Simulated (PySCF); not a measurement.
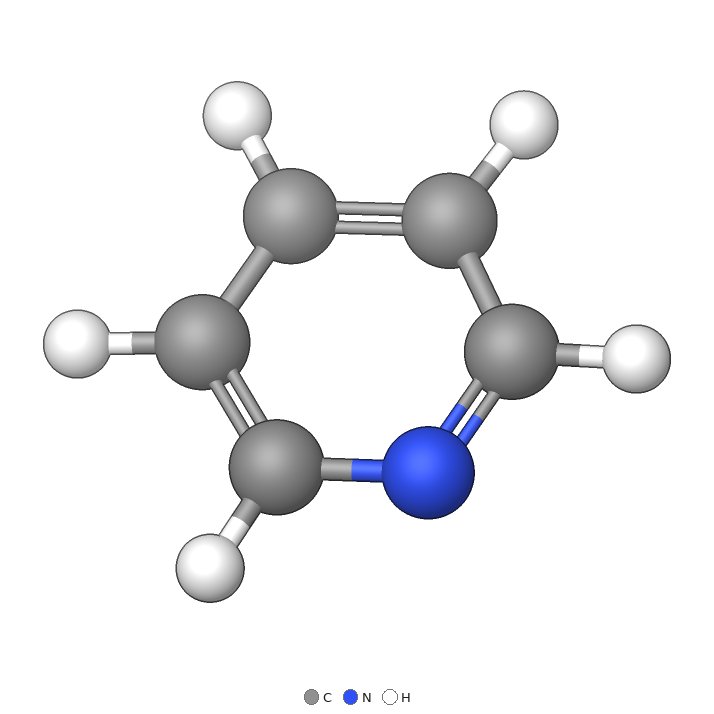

The picture shows a molecular structure as a ball-and-stick model. Multiple sticks mark multiple bonds (one Kekulé form).

> Which formula does it have?

C₅H₅N, 11 atoms: 5 carbon, 5 hydrogen and 1 nitrogen.

> Give a SMILES string for it.

c1ccncc1

> Count the bonded pairs by element.

5 C–H, 4 C–C, 2 C–N.

> Does it have rings?

Independent rings (smallest set): 1 of 6 members, 1 of them aromatic.

More results for the same structure follow; atom numbers are the same in all pictures, views and colours differ. Computed geometry: PBE0-D3(BJ)/def2-SVP optimisation. No frequency run is at hand to confirm it as a minimum.

Shape

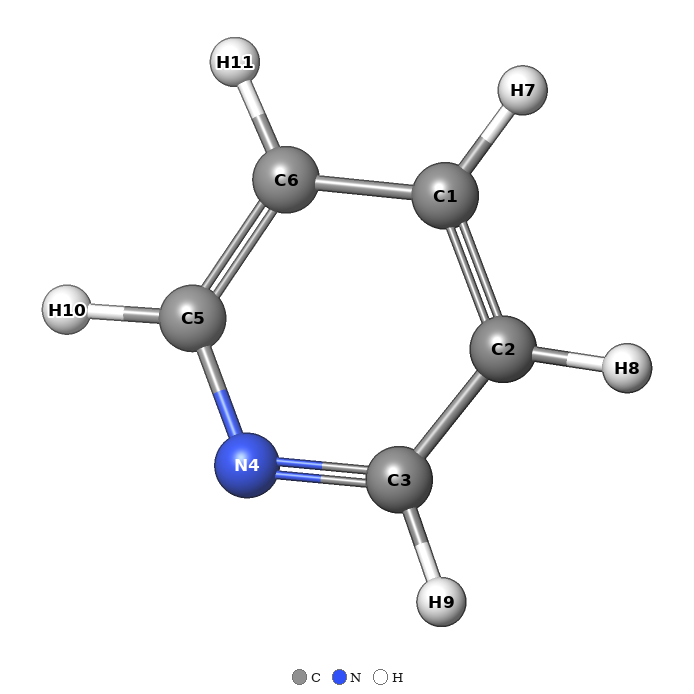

Numbered structure. No frequency run is at hand to confirm it as a minimum.

What are the angles C2–C1–C6, C2–C1–H7, C3–N4–C5, C2–C3–N4, N4–C3–H9, C2–C3–H9, C1–C2–C3, C1–C2–H8, C3–C2–H8?

```
   angle  degrees
C2–C1–C6    118.5
C2–C1–H7    120.7
C3–N4–C5    117.7
C2–C3–N4    123.5
N4–C3–H9    116.4
C2–C3–H9    120.1
C1–C2–C3    118.4
C1–C2–H8    121.3
C3–C2–H8    120.3
```

Spin–spin coupling

No frequency run is at hand to confirm it as a minimum. Level of theory: B3LYP/pcJ-1 indirect spin-spin coupling, non-relativistic, gas phase (PySCF 2.14.0). Isotopes: 13C, 1H, 15N.

Give the spin–spin coupling constants of these pairs, with the number of bonds between them: C2/N4, N4/H9, N4/C6, N4/H10, C1/N4, N4/H8, N4/H11.

```tsv
pair	bonds apart	J (Hz)
C2, N4	2	2.4
N4, H9	2	−12.8
N4, C6	2	2.4
N4, H10	2	−12.8
C1, N4	3	−4.1
N4, H8	3	−1.2
N4, H11	3	−1.2
```

Dipole moment

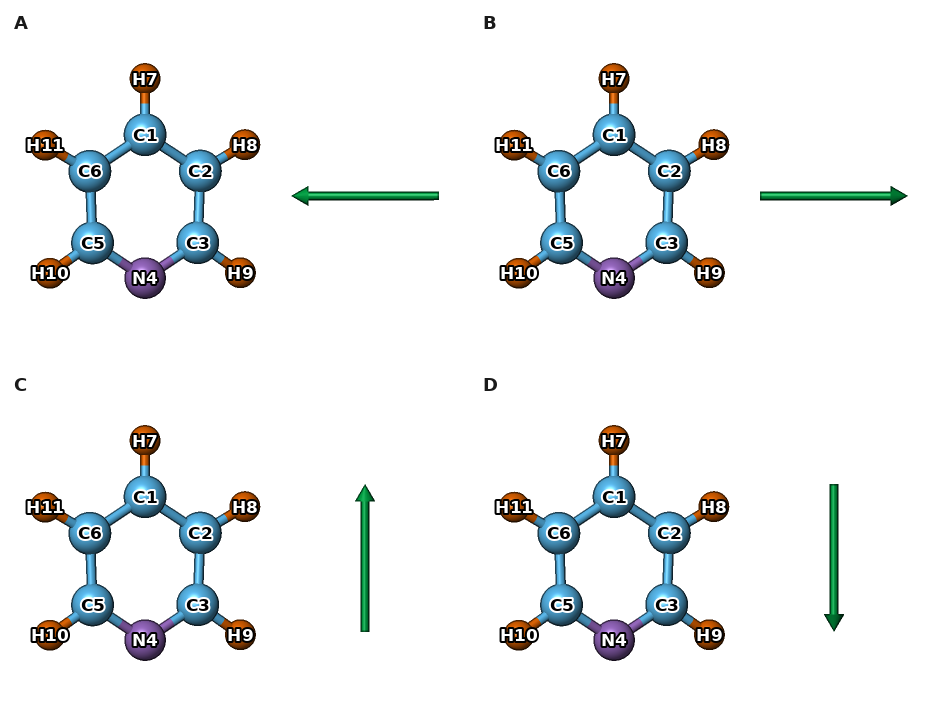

The same molecule four times, each with an arrow. No frequency run is at hand to confirm it as a minimum. Method: PBE0/pcSseg-1, gas phase (PySCF 2.14.0).

> Which arrow points along the dipole moment, from the negative to the positive end?

C. The dipole moment is 2.25 D; it points from the side of N4, H9, H10 to the side of H7 (the outermost atoms at the two ends).

NMR shielding

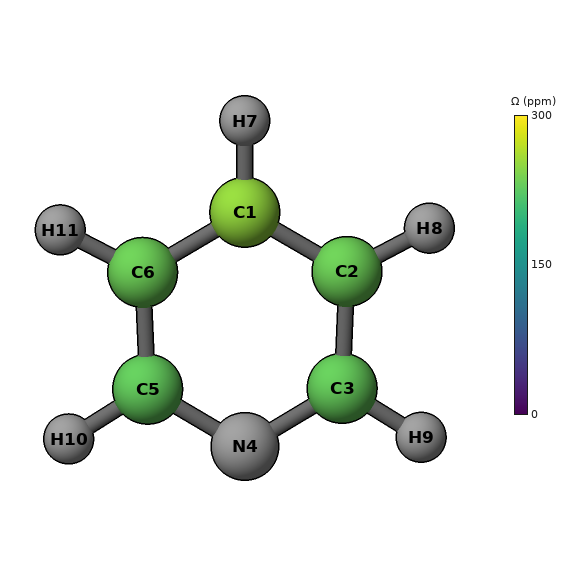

The C atoms are coloured by the span of their shielding tensor. No frequency run is at hand to confirm it as a minimum. Properties computed with GIAO PBE0/pcSseg-1 NMR shielding, non-relativistic, gas phase (PySCF 2.14.0). Principal shieldings σ11 ≤ σ22 ≤ σ33, span Ω = σ33 − σ11, skew κ = 3(σiso − σ22)/Ω.

Give the shielding tensors of the C atoms.

```json
{"atom": "C1", "σ11": "−72.7", "σ22": "23.4", "σ33": "180.0", "σiso": "43.6", "Ω": "252.7", "κ": "0.24"}
{"atom": "C2, C6", "σ11": "−59.2", "σ22": "51.9", "σ33": "174.9", "σiso": "55.9", "Ω": "234.1", "κ": "0.05"}
{"atom": "C3, C5", "σ11": "−84.3", "σ22": "24.0", "σ33": "145.4", "σiso": "28.3", "Ω": "229.7", "κ": "0.06"}
```

Shieldings and span in ppm.

Wall times with 11 atoms in the input: PBE0/pcSseg-1 NMR shielding, 7.1 s; B3LYP/pcJ-1 indirect spin-spin coupling, 15 s; PBE0-D3(BJ)/def2-SVP geometry optimisation, 26 s. They ran on one thread (processor not recorded). This isn't a like-for-like benchmark.
